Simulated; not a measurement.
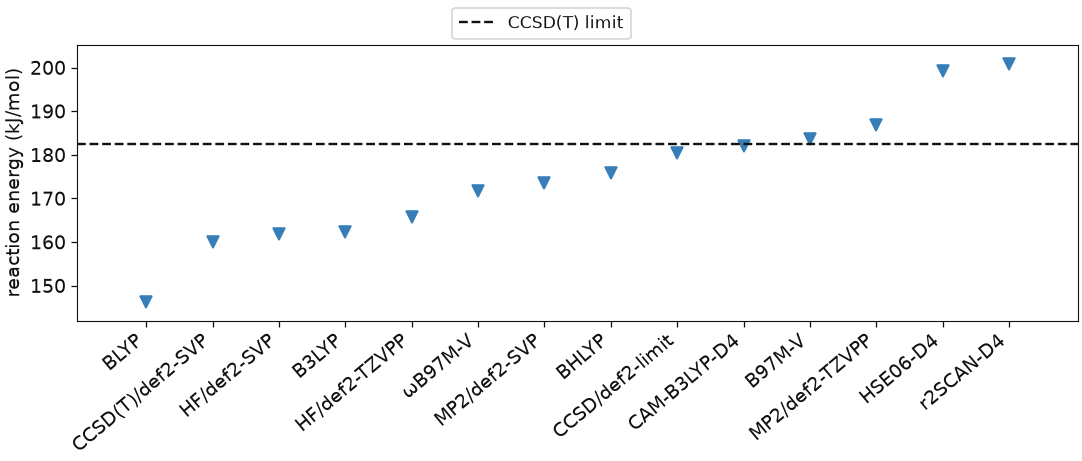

Electronic reaction energy of CH₈OSi₂ (C[SiH](O)[SiH3]) → CH₆Si (C[SiH3]) + SiH₂O (O[SiH]) [singlet] (SMILES in brackets) at several levels (functionals in def2-TZVPP unless a basis is named), isolated molecules at PBE0-D4 triple-zeta geometries, minima by their frequencies, no zero-point or thermal terms. The line is frozen-core CCSD(T) at the basis limit (MP2 extrapolated from triple and quadruple zeta, plus CCSD(T) less MP2 in a smaller set). No dispersion term is added to BLYP, B3LYP and BHLYP. The distance of CCSD(T)/def2-SVP, HF/def2-SVP, MP2/def2-SVP and MP2/def2-TZVPP to the limit includes basis error. The limit lies 6.5 kJ/mol from CCSD(T)/def2-TZVPP, so the line itself is uncertain by a part of that.

### Which level comes closest to the line (CCSD(T) limit), and which misses most?

Closest CAM-B3LYP-D4 (182.1 kJ/mol), against 182.6 kJ/mol; farthest BLYP (146.3 kJ/mol).

### Give the values.

```
           level  kJ/mol  less CCSD(T) limit
            BLYP   146.3               −36.2
CCSD(T)/def2-SVP   160.0               −22.6
     HF/def2-SVP   161.9               −20.7
           B3LYP   162.3               −20.3
   HF/def2-TZVPP   165.7               −16.8
         ωB97M-V   171.8               −10.8
    MP2/def2-SVP   173.5                −9.0
           BHLYP   175.7                −6.8
 CCSD/def2-limit   180.3                −2.2
    CAM-B3LYP-D4   182.1                −0.5
          B97M-V   183.7                 1.1
  MP2/def2-TZVPP   186.8                 4.3
        HSE06-D4   199.3                16.7
       r2SCAN-D4   200.9                18.3
   CCSD(T) limit   182.6                 0.0
```
